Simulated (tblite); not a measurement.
**Geometry relaxation, with input and output: C3H8O2**

- system: C3H8O2
- method: GFN2-xTB geometry optimisation, gas phase (tblite 0.8.0)

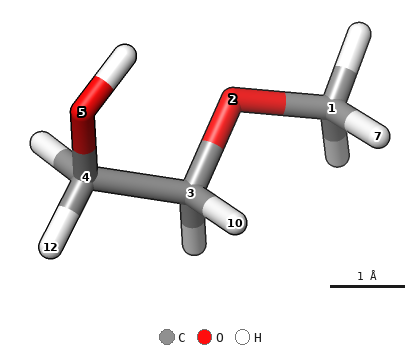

Figure 1. The structure as given in the input (stick view, seen at a tilt; atoms are numbered from 1 in the order of the input). Bond lengths as drawn: C–C 1.51 Å, C–H 1.09 to 1.10 Å, C–O 1.40 to 1.44 Å and H–O 0.98 Å.

Input file
```
{"job": {"xc": "GFN2-xTB", "basis": "xTB", "kind": "relax"}, "charge": 0, "multiplicity": 1}
C     -1.536800     1.009500    -0.645000
O     -0.633100     0.520400     0.313000
C      0.228300    -0.502000    -0.229200
C      1.170100    -0.960400     0.853800
O      1.963500     0.127600     1.319400
H     -2.170300     1.776900    -0.171900
H     -1.008300     1.470500    -1.486100
H     -2.189100     0.213400    -0.999000
H     -0.383400    -1.339200    -0.589900
H      0.783600    -0.068000    -1.059400
H      0.613000    -1.351200     1.723500
H      1.835400    -1.753200     0.493900
H      1.322700     0.856100     1.477000
```

The first line tells a small driver script what to run in tblite; the rest is the geometry in Å.

Run on 1 CPU thread, shared host.

Launch command:
```bash
OMP_NUM_THREADS=1 python <driver script> task.json out
```

Log
```
step      E/eV     max force
  0    -506.43491    1.051
  1    -506.46949    0.296
  2    -506.47578    0.279
  3    -506.48322    0.250
  4    -506.48813    0.203
  5    -506.49017    0.151
  6    -506.49140    0.124
  7    -506.49255    0.099
  8    -506.49340    0.090
  9    -506.49387    0.052
 10    -506.49415    0.047
 11    -506.49440    0.053
 12    -506.49466    0.054
 13    -506.49491    0.054
 14    -506.49511    0.042
 15    -506.49527    0.037
 16    -506.49527    0.037
 17    -506.49534    0.024
 18    -506.49544    0.021
 19    -506.49548    0.021
 20    -506.49552    0.020
 21    -506.49555    0.019
 22    -506.49560    0.022
 23    -506.49564    0.017
 24    -506.49567    0.016
 25    -506.49569    0.018
 26    -506.49572    0.016
 27    -506.49574    0.015
 28    -506.49576    0.009
 29    -506.49577    0.009
 30    -506.49578    0.008
 31    -506.49579    0.009
 32    -506.49580    0.008
 33    -506.49580    0.006
 34    -506.49581    0.005
 35    -506.49581    0.006
 36    -506.49582    0.007
 37    -506.49582    0.006
 38    -506.49583    0.007
 39    -506.49583    0.005
 40    -506.49584    0.006
 41    -506.49585    0.008
 42    -506.49585    0.010
 43    -506.49586    0.009
 44    -506.49587    0.007
 45    -506.49588    0.009
 46    -506.49589    0.010
 47    -506.49590    0.010
 48    -506.49591    0.008
 49    -506.49592    0.008
 50    -506.49592    0.008
 51    -506.49593    0.007
 52    -506.49593    0.004
```

Trajectory as extended XYZ (Å, eV, eV/Å), 8 of the 12 frames kept, from step=0 to step=52
```
13
Properties=species:S:1:pos:R:3:forces:R:3 step=0 energy=-506.43491
C    -1.5368    1.0095   -0.6450   -0.1370   0.3690   0.3090
O    -0.6331    0.5204    0.3130    0.2990  -0.4050  -0.1890
C     0.2283   -0.5020   -0.2292   -0.8580   0.4770   0.1130
C     1.1701   -0.9604    0.8538    0.4260   0.2780   0.9200
O     1.9635    0.1276    1.3194   -0.6340   0.0580  -0.2140
H    -2.1703    1.7769   -0.1719    0.3540  -0.2680   0.0210
H    -1.0083    1.4705   -1.4861   -0.0050  -0.0640  -0.0860
H    -2.1891    0.2134   -0.9990   -0.0810  -0.1750  -0.2070
H    -0.3834   -1.3392   -0.5899    0.0110  -0.0180  -0.0470
H     0.7836   -0.0680   -1.0594    0.1870   0.0100  -0.2540
H     0.6130   -1.3512    1.7235   -0.1130  -0.0510  -0.2540
H     1.8354   -1.7532    0.4939    0.0200   0.2670  -0.0200
H     1.3227    0.8561    1.4770    0.5330  -0.4770  -0.0900
13
Properties=species:S:1:pos:R:3:forces:R:3 step=9 energy=-506.49387
C    -1.5396    1.0071   -0.6429    0.0050  -0.0030   0.0070
O    -0.6347    0.5038    0.3036   -0.0070  -0.0080   0.0000
C     0.2086   -0.4956   -0.2295   -0.0110   0.0110  -0.0180
C     1.1611   -0.9437    0.8753    0.0190   0.0350   0.0200
O     1.9583    0.1228    1.3156    0.0350   0.0070   0.0200
H    -2.1352    1.7629   -0.1348   -0.0030  -0.0110  -0.0180
H    -1.0123    1.4600   -1.4924   -0.0130   0.0170   0.0130
H    -2.1933    0.2119   -1.0228   -0.0210   0.0260   0.0100
H    -0.3877   -1.3436   -0.5937    0.0030  -0.0480  -0.0110
H     0.7873   -0.0839   -1.0687    0.0100  -0.0010  -0.0510
H     0.5773   -1.3582    1.7092   -0.0050  -0.0040  -0.0100
H     1.8409   -1.7082    0.4924   -0.0170  -0.0060   0.0280
H     1.3650    0.8650    1.4887    0.0030  -0.0150   0.0110
13
Properties=species:S:1:pos:R:3:forces:R:3 step=14 energy=-506.49511
C    -1.5408    1.0070   -0.6428   -0.0140   0.0090  -0.0020
O    -0.6358    0.4977    0.2996    0.0030  -0.0020  -0.0160
C     0.2109   -0.4981   -0.2356   -0.0020   0.0100   0.0100
C     1.1627   -0.9381    0.8756    0.0030  -0.0170   0.0060
O     1.9634    0.1234    1.3225   -0.0250  -0.0180  -0.0290
H    -2.1350    1.7616   -0.1327   -0.0030   0.0160   0.0170
H    -1.0154    1.4647   -1.4902   -0.0030   0.0040  -0.0050
H    -2.2015    0.2187   -1.0230   -0.0060  -0.0070  -0.0110
H    -0.3823   -1.3533   -0.5942    0.0370   0.0060   0.0080
H     0.7855   -0.0882   -1.0803   -0.0090  -0.0060   0.0010
H     0.5725   -1.3544    1.7044   -0.0070   0.0260   0.0080
H     1.8388   -1.7079    0.5000    0.0260  -0.0130   0.0020
H     1.3726    0.8671    1.4968    0.0000  -0.0080   0.0120
13
Properties=species:S:1:pos:R:3:forces:R:3 step=23 energy=-506.49564
C    -1.5432    1.0084   -0.6435    0.0030  -0.0030   0.0020
O    -0.6364    0.4962    0.2966   -0.0010  -0.0080  -0.0040
C     0.2124   -0.4993   -0.2369   -0.0100   0.0090  -0.0020
C     1.1631   -0.9390    0.8751    0.0070   0.0080   0.0120
O     1.9649    0.1234    1.3162   -0.0050   0.0000   0.0000
H    -2.1343    1.7630   -0.1284    0.0020  -0.0080  -0.0020
H    -1.0199    1.4677   -1.4915    0.0020   0.0050   0.0050
H    -2.2044    0.2210   -1.0256   -0.0070   0.0030   0.0040
H    -0.3754   -1.3572   -0.5945   -0.0040  -0.0050  -0.0090
H     0.7861   -0.0886   -1.0808    0.0100  -0.0020  -0.0140
H     0.5702   -1.3467    1.7063    0.0040   0.0030  -0.0010
H     1.8407   -1.7106    0.5044   -0.0060  -0.0100   0.0020
H     1.3720    0.8623    1.5025    0.0070   0.0070   0.0070
13
Properties=species:S:1:pos:R:3:forces:R:3 step=28 energy=-506.49576
C    -1.5438    1.0080   -0.6437   -0.0040   0.0000   0.0010
O    -0.6372    0.4936    0.2950    0.0030  -0.0010  -0.0020
C     0.2129   -0.5000   -0.2389    0.0060  -0.0070  -0.0010
C     1.1633   -0.9380    0.8753   -0.0060  -0.0010  -0.0040
O     1.9659    0.1247    1.3136    0.0030  -0.0030   0.0000
H    -2.1339    1.7616   -0.1267   -0.0040   0.0040   0.0060
H    -1.0211    1.4700   -1.4906    0.0020  -0.0040   0.0020
H    -2.2074    0.2228   -1.0259    0.0010  -0.0020  -0.0050
H    -0.3738   -1.3588   -0.5975    0.0050   0.0030  -0.0030
H     0.7884   -0.0895   -1.0827   -0.0060  -0.0030   0.0050
H     0.5704   -1.3424    1.7078   -0.0060   0.0030  -0.0010
H     1.8384   -1.7135    0.5073    0.0000   0.0090   0.0020
H     1.3735    0.8622    1.5069    0.0080   0.0010  -0.0010
13
Properties=species:S:1:pos:R:3:forces:R:3 step=37 energy=-506.49582
C    -1.5447    1.0075   -0.6434   -0.0020   0.0000   0.0000
O    -0.6385    0.4912    0.2946    0.0040   0.0000  -0.0040
C     0.2132   -0.5004   -0.2402    0.0040  -0.0020   0.0020
C     1.1623   -0.9373    0.8754    0.0000   0.0000   0.0010
O     1.9680    0.1237    1.3127    0.0000  -0.0020  -0.0010
H    -2.1345    1.7602   -0.1245   -0.0040   0.0030   0.0000
H    -1.0216    1.4705   -1.4895    0.0020   0.0000   0.0020
H    -2.2083    0.2233   -1.0276   -0.0010  -0.0030  -0.0020
H    -0.3716   -1.3600   -0.6000    0.0030   0.0040   0.0010
H     0.7888   -0.0891   -1.0833   -0.0040   0.0030   0.0040
H     0.5666   -1.3384    1.7077    0.0030   0.0010  -0.0010
H     1.8373   -1.7138    0.5099   -0.0050  -0.0020   0.0010
H     1.3787    0.8631    1.5083    0.0010  -0.0010  -0.0030
13
Properties=species:S:1:pos:R:3:forces:R:3 step=42 energy=-506.49585
C    -1.5458    1.0068   -0.6435    0.0010   0.0010   0.0000
O    -0.6395    0.4902    0.2945   -0.0060   0.0030   0.0070
C     0.2140   -0.4999   -0.2402   -0.0030   0.0040  -0.0010
C     1.1621   -0.9371    0.8758   -0.0030  -0.0020  -0.0010
O     1.9702    0.1222    1.3123    0.0030   0.0000  -0.0010
H    -2.1364    1.7589   -0.1242   -0.0010  -0.0040  -0.0020
H    -1.0217    1.4714   -1.4881   -0.0020  -0.0010  -0.0010
H    -2.2085    0.2225   -1.0294    0.0040   0.0020   0.0010
H    -0.3693   -1.3599   -0.6009   -0.0010   0.0000  -0.0040
H     0.7884   -0.0860   -1.0825    0.0070  -0.0020  -0.0020
H     0.5646   -1.3357    1.7077    0.0010   0.0000   0.0080
H     1.8347   -1.7163    0.5118    0.0000  -0.0010  -0.0020
H     1.3829    0.8634    1.5067    0.0000  -0.0010  -0.0020
13
Properties=species:S:1:pos:R:3:forces:R:3 step=52 energy=-506.49593
C    -1.5482    1.0051   -0.6435    0.0000  -0.0010   0.0000
O    -0.6435    0.4888    0.2961    0.0000   0.0030   0.0020
C     0.2144   -0.4973   -0.2393    0.0000   0.0020  -0.0010
C     1.1601   -0.9376    0.8776   -0.0020   0.0000  -0.0020
O     1.9767    0.1176    1.3086    0.0000   0.0000  -0.0010
H    -2.1440    1.7531   -0.1244    0.0010  -0.0020   0.0000
H    -1.0229    1.4742   -1.4849   -0.0010   0.0000   0.0000
H    -2.2064    0.2195   -1.0343    0.0020   0.0000  -0.0010
H    -0.3659   -1.3564   -0.6073    0.0000   0.0010   0.0020
H     0.7926   -0.0790   -1.0769    0.0010  -0.0010  -0.0020
H     0.5613   -1.3284    1.7123    0.0000  -0.0020   0.0000
H     1.8264   -1.7228    0.5150    0.0000   0.0000   0.0020
H     1.3950    0.8637    1.5012    0.0010   0.0000   0.0020
```

Key numbers

- outcome: converged
- total energy: −506.4959 eV
- peak memory: 0.18 GiB

Timing: the GFN2-xTB geometry optimisation behind this (13 atoms in its input) took 0.22 s of wall time on one thread of Arm Neoverse V1. The machine was shared with other jobs.
